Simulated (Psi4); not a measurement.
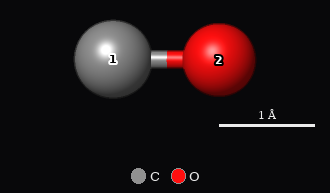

**Figure 1.** The starting structure (ball-and-stick view, seen on its broad side; atoms are numbered from 1 in the order of the input). Bond lengths as drawn: C–O 1.12 Å.

**CO: geometry relaxation (part 1 of 2)**

- system: CO
- method: PBEh-3c/def2-mSVP, RKS (Psi4 1.11)

The geometry comes from this level: MMFF94 from SMILES.

## Input (calc.py)
```python
import psi4
from rdkit import Chem
from rdkit.Chem import AllChem

psi4.set_memory(1600000000)
psi4.set_num_threads(1)
psi4.set_output_file('psi4.out', False)

rd = Chem.AddHs(Chem.MolFromSmiles('[C-]#[O+]'))
AllChem.EmbedMolecule(rd, randomSeed=375)
AllChem.MMFFOptimizeMolecule(rd, maxIters=2000)
atoms = '\n'.join(Chem.MolToXYZBlock(rd).splitlines()[2:])
mol = psi4.geometry('0 1\n' + atoms + '')

options = {'reference': 'rks', 'geom_maxiter': 60}
psi4.set_options(options)

E, wfn = psi4.optimize("pbeh-3c", return_wfn=True)
print(f'pbeh-3c energy: {E:.10f} Eh')
print(mol.to_string(dtype='xyz', units='Angstrom'))
```

Launch command:
```bash
python calc.py
```

## What the program printed
```
Psi4 1.11 release

gradient() will perform analytic gradient computation.

   => Loading Basis Set <=

    Name: DEF2-MSVP
    Role: ORBITAL
    Keyword: BASIS

   => PBEH3C: Empirical Dispersion <=

        s6 =       1.000000
        s8 =       0.000000
        a1 =       0.486000
        a2 =       4.500000

         ---------------------------------------------------------
                                   SCF
                              RKS Reference
                        1 Threads,   1525 MiB Core
         ---------------------------------------------------------

  ==> Geometry <==

    Molecular point group: c2v
    Full point group: C_inf_v

    Geometry (in Angstrom), charge = 0, multiplicity = 1:

       Center              X                  Y                   Z               Mass
    ------------   -----------------  -----------------  -----------------  -----------------
         C            0.000000000000     0.000000000000     0.638935796483    12.000000000000
         O            0.000000000000     0.000000000000    -0.479354203517    15.994914619570

  Running in c2v symmetry.

  Rotational constants: A = ************  B =      1.96609  C =      1.96609 [cm^-1]
  Rotational constants: A = ************  B =  58941.92177  C =  58941.92177 [MHz]
  Nuclear repulsion =   22.713702270573823

  Charge       = 0
  Multiplicity = 1
  Electrons    = 14
  Nalpha       = 7
  Nbeta        = 7

  ==> Algorithm <==

  SCF Algorithm Type is DF.
  DIIS enabled.
  MOM disabled.
  Fractional occupation disabled.
  Guess Type is SAD.
  Energy threshold   = 1.00e-08
  Density threshold  = 1.00e-08
  Integral threshold = 1.00e-12

  ==> Primary Basis <==

  Basis Set: DEF2-MSVP
    Blend: DEF2-MSVP
    Number of shells: 14
    Number of basis functions: 30
    Number of Cartesian functions: 32
    Spherical Harmonics?: true
    Max angular momentum: 2

  ==> DFT Potential <==

   => LibXC <=

    Version 7.1.2

   => Composite Functional: PBEH3C <=

    PBE Hybrid based 3C composite method with a small basis set, gCP and D3(BJ)

    Deriv               =              1
    GGA                 =           TRUE
    Meta                =          FALSE

    Exchange Hybrid     =           TRUE
    MP2 Hybrid          =          FALSE

   => Exchange Functionals <=

    0.5800     XC_GGA_X_PBE

   => Exact (HF) Exchange <=

    0.4200               HF

   => Correlation Functionals <=

    1.0000     XC_GGA_C_PBE

   => LibXC Density Thresholds  <==

    XC_GGA_C_PBE:  1.00E-12
    XC_GGA_X_PBE:  1.00E-15

   => Molecular Quadrature <=

    Radial Scheme          =       TREUTLER
    Pruning Scheme         =           NONE
    Nuclear Scheme         =       TREUTLER

    Blocking Scheme        =         OCTREE
    BS radius alpha        =              1
    Pruning alpha          =              1
    Radial Points          =             75
    Spherical Points       =            302
    Total Points           =          42727
    Total Blocks           =            383
    Max Points             =            253
    Max Functions          =             30
    Weights Tolerance      =       1.00E-15

   => Loading Basis Set <=

    Name: (DEF2-MSVP AUX)
    Role: JKFIT
    Keyword: DF_BASIS_SCF

  ==> Integral Setup <==

  DFHelper Memory: AOs need 0.001 GiB; user supplied 1.083 GiB.
  SCF_SUBTYPE=INCORE selected. In-core MEM_DF algorithm will be used.
  Using in-core AOs.

  ==> MemDFJK: Density-Fitted J/K Matrices <==

    J tasked:                   Yes
    K tasked:                   Yes
    wK tasked:                   No
    Memory [MiB]:              1109
    Algorithm:                 Core
    Schwarz Cutoff:           1E-12
    Mask sparsity (%):       0.2222
    Fitting Condition:        1E-10

   => Auxiliary Basis Set <=

  Basis Set: (DEF2-MSVP AUX)
    Blend: DEF2-UNIVERSAL-JKFIT
    Number of shells: 50
    Number of basis functions: 152
    Number of Cartesian functions: 182
    Spherical Harmonics?: true
    Max angular momentum: 4

  Cached 100.0% of DFT collocation blocks in 0.035 [GiB].

  Minimum eigenvalue in the overlap matrix is 2.3072917292E-02.
  Reciprocal condition number of the overlap matrix is 6.8021469806E-03.
    Using symmetric orthogonalization.

  ==> Pre-Iterations <==

  SCF Guess: Superposition of Atomic Densities via on-the-fly atomic UHF (no occupation information).

   -------------------------
    Irrep   Nso     Nmo
   -------------------------
     A1        16      16
     A2         2       2
     B1         6       6
     B2         6       6
   -------------------------
    Total      30      30
   -------------------------

  ==> Iterations <==

                           Total Energy        Delta E     RMS |[F,P]|

   @DF-RKS iter SAD:  -112.49972535232676   -1.12500e+02   0.00000e+00
   @DF-RKS iter   1:  -113.03759490759728   -5.37870e-01   1.56555e-02 ADIIS/DIIS
   @DF-RKS iter   2:  -113.00629342526015    3.13015e-02   2.27253e-02 ADIIS/DIIS
   @DF-RKS iter   3:  -113.06523731082329   -5.89439e-02   1.96273e-03 ADIIS/DIIS
   @DF-RKS iter   4:  -113.06584727655645   -6.09966e-04   2.09551e-04 ADIIS/DIIS
   @DF-RKS iter   5:  -113.06585241181446   -5.13526e-06   4.00771e-05 DIIS
   @DF-RKS iter   6:  -113.06585260695343   -1.95139e-07   4.54906e-06 DIIS
   @DF-RKS iter   7:  -113.06585260966396   -2.71054e-09   1.78384e-07 DIIS
   @DF-RKS iter   8:  -113.06585260967297   -9.00968e-12   6.80396e-08 DIIS
   @DF-RKS iter   9:  -113.06585260967344   -4.68958e-13   3.71546e-09 DIIS
  Energy and wave function converged.

  ==> Post-Iterations <==

   Electrons on quadrature grid:
      Ntotal   =   13.9999995209 ; deviation = -4.791e-07

    Orbital Energies [Eh]
    ---------------------

    Doubly Occupied:

       1A1   -19.605100     2A1   -10.564210     3A1    -1.284563
       4A1    -0.648406     1B1    -0.537569     1B2    -0.537569
       5A1    -0.431618

    Virtual:

       2B2     0.019993     2B1     0.019993     6A1     0.288859
       3B1     0.507303     3B2     0.507303     7A1     0.633492
       8A1     0.823892     9A1     0.897246     4B1     1.019544
       4B2     1.019544    10A1     1.524670     1A2     1.524670
       5B2     1.616095     5B1     1.616095    11A1     1.847976
      12A1     2.017593     2A2     2.017593    13A1     2.554562
       6B1     2.689248     6B2     2.689248    14A1     2.946665
      15A1    13.480641    16A1    25.448145

    Final Occupation by Irrep:
             A1    A2    B1    B2
    DOCC [     5,    0,    1,    1 ]
    NA   [     5,    0,    1,    1 ]
    NB   [     5,    0,    1,    1 ]

  @DF-RKS Final Energy:  -113.06585260967344

   => Energetics <=

    Nuclear Repulsion Energy =             22.7137022705738225
    One-Electron Energy =                -198.6469702751097088
    Two-Electron Energy =                  70.9356140813963805
    DFT Exchange-Correlation Energy =      -8.0682713729693400
    Empirical Dispersion Energy =           0.0000726864353835
    VV10 Nonlocal Energy =                  0.0000000000000000
    Total Energy =                       -113.0658526096734420

Computation Completed

Properties will be evaluated at   0.000000,   0.000000,   0.000000 [a0]

Properties computed using the SCF density matrix

 Multipole Moments:

 ------------------------------------------------------------------------------------
     Multipole            Electronic (a.u.)      Nuclear  (a.u.)        Total (a.u.)
 ------------------------------------------------------------------------------------

 L = 1.  Multiply by 2.5417464519 to convert [e a0] to [Debye]
 Dipole X            :          0.0000000            0.0000000            0.0000000
 Dipole Y            :          0.0000000            0.0000000            0.0000000
 Dipole Z            :         -0.0234356           -0.0023033           -0.0257389
 Magnitude           :                                                    0.0257389

 ------------------------------------------------------------------------------------

	total time  =          3 seconds =       0.05 minutes

         ------------------------------------------------------------
                                   SCF GRAD
         ------------------------------------------------------------

  ==> Geometry <==

    Molecular point group: c2v
    Full point group: C_inf_v

    Geometry (in Angstrom), charge = 0, multiplicity = 1:

       Center              X                  Y                   Z               Mass
    ------------   -----------------  -----------------  -----------------  -----------------
         C            0.000000000000     0.000000000000     0.638935796483    12.000000000000
         O            0.000000000000     0.000000000000    -0.479354203517    15.994914619570

  Nuclear repulsion =   22.713702270573823

  ==> Basis Set <==

  Basis Set: DEF2-MSVP
    Blend: DEF2-MSVP
    Number of shells: 14
    Number of basis functions: 30
    Number of Cartesian functions: 32
    Spherical Harmonics?: true
    Max angular momentum: 2

  ==> DFJKGrad: Density-Fitted SCF Gradients <==

    Gradient:                    1
    J tasked:                  Yes
    K tasked:                  Yes
    wK tasked:                  No
    Integrals threads:           1
    Memory [MiB]:             1144
    Schwarz Cutoff:          1E-12
    Fitting Condition:       1E-10

   => Auxiliary Basis Set <=

  Basis Set: (DEF2-MSVP AUX)
    Blend: DEF2-UNIVERSAL-JKFIT
    Number of shells: 50
    Number of basis functions: 152
    Number of Cartesian functions: 182
    Spherical Harmonics?: true
    Max angular momentum: 4

   => Molecular Quadrature <=

    Radial Scheme          =       TREUTLER
    Pruning Scheme         =           NONE
    Nuclear Scheme         =       TREUTLER

    Blocking Scheme        =         OCTREE
    BS radius alpha        =              1
    Pruning alpha          =              1
    Radial Points          =             75
    Spherical Points       =            302
    Total Points           =          42727
    Total Blocks           =            383
    Max Points             =            253
    Max Functions          =             30
    Weights Tolerance      =       1.00E-15

  -Total Gradient:
     Atom            X                  Y                   Z
    ------   -----------------  -----------------  -----------------
       1       -0.000000000000     0.000000000000    -0.018602113352
       2        0.000000000000     0.000000000000     0.018607876794

	total time  =          0 seconds =       0.00 minutes

    			-----------------------------------------

    			 OPTKING 3.0: for geometry optimizations

    			        with contributions from

    			-----------------------------------------

	                            ===> Fragment 1 <==

	 Z (Atomic Numbers)          Masses                          Geom
	       6.000000            12.000000          0.00000000  0.00000000  1.20741367
	       8.000000            15.994915          0.00000000  0.00000000 -0.90584816

	 - Coordinate -           - BOHR/RAD -       - ANG/DEG -
	 R(1,2)           =         2.113262           1.118290

	        --- Internal Coordinate Step in ANG or DEG, aJ/ANG or AJ/DEG ---
	-------------------------------------------------------------------------------
	           Coordinate      Previous         Force          Change          New
	           ----------      --------        ------          ------        ------
	               R(1,2)       1.11829        0.15328        0.00617       1.12446
	-------------------------------------------------------------------------------

	                                 ==> Convergence Check <==

	Measures of convergence in internal coordinates in au.

	Criteria marked as inactive (o), active & met (*), and active & unmet ( ).

	----------------------------------------------------------------------------------------------~
	   Step    Total Energy     Delta E     Max Force     RMS Force      Max Disp      RMS Disp   ~
	----------------------------------------------------------------------------------------------~
	  Convergence Criteria     1.00e-06 *    3.00e-04 *             o    1.20e-03 *             o~
	----------------------------------------------------------------------------------------------~
	     1    -113.06585261   -1.13e+02      1.86e-02      1.86e-02 o    1.17e-02      1.17e-02 o  ~
	----------------------------------------------------------------------------------------------

Next Geometry in Ang
	Fragment 1 (Ang)

	    C   0.0000000000   0.0000000000   0.6420218515
	    O   0.0000000000   0.0000000000  -0.4824402585

    Structure for next step:
    Molecular point group: c2v
    Full point group: C_inf_v

    Geometry (in Angstrom), charge = 0, multiplicity = 1:

    C            0.000000000000     0.000000000000     0.642462235965
    O            0.000000000000     0.000000000000    -0.481999874019

gradient() will perform analytic gradient computation.

  ==> Geometry <==

    Molecular point group: c2v
    Full point group: C_inf_v

    Geometry (in Angstrom), charge = 0, multiplicity = 1:

       Center              X                  Y                   Z               Mass
    ------------   -----------------  -----------------  -----------------  -----------------
         C            0.000000000000     0.000000000000     0.642462235965    12.000000000000
         O            0.000000000000     0.000000000000    -0.481999874019    15.994914619570

  Running in c2v symmetry.

  Rotational constants: A = ************  B =      1.94457  C =      1.94457 [cm^-1]
  Rotational constants: A = ************  B =  58296.63974  C =  58296.63974 [MHz]
  Nuclear repulsion =   22.589028022044889

  Charge       = 0
  Multiplicity = 1
  Electrons    = 14
  Nalpha       = 7
  Nbeta        = 7

  ==> Algorithm <==

  SCF Algorithm Type is DF.
  DIIS enabled.
  MOM disabled.
  Fractional occupation disabled.
  Guess Type is READ.
  Energy threshold   = 1.00e-08
  Density threshold  = 1.00e-08
  Integral threshold = 1.00e-12

   => Molecular Quadrature <=

    Radial Scheme          =       TREUTLER
    Pruning Scheme         =           NONE
    Nuclear Scheme         =       TREUTLER

    Blocking Scheme        =         OCTREE
    BS radius alpha        =              1
    Pruning alpha          =              1
    Radial Points          =             75
    Spherical Points       =            302
    Total Points           =          42728
    Total Blocks           =            383
    Max Points             =            256
    Max Functions          =             30
    Weights Tolerance      =       1.00E-15

   => Loading Basis Set <=

    Name: DEF2-MSVP
    Role: ORBITAL
    Keyword: BASIS

  Reading orbitals from file scr/psi4.default.4039700.180.npy, no projection.

   => Auxiliary Basis Set <=

  Basis Set: (DEF2-MSVP AUX)
    Blend: DEF2-UNIVERSAL-JKFIT
    Number of shells: 50
    Number of basis functions: 152
    Number of Cartesian functions: 182
    Spherical Harmonics?: true
    Max angular momentum: 4

  Cached 100.0% of DFT collocation blocks in 0.035 [GiB].

  Minimum eigenvalue in the overlap matrix is 2.3307356104E-02.
  Reciprocal condition number of the overlap matrix is 6.8847563050E-03.
    Using symmetric orthogonalization.

  ==> Pre-Iterations <==
```

Time and hardware: the Psi4 run behind this (2 atoms in its input) took 9 s on one thread of AMD EPYC 7R43 (Zen 3). The host was shared, so the time is rough.
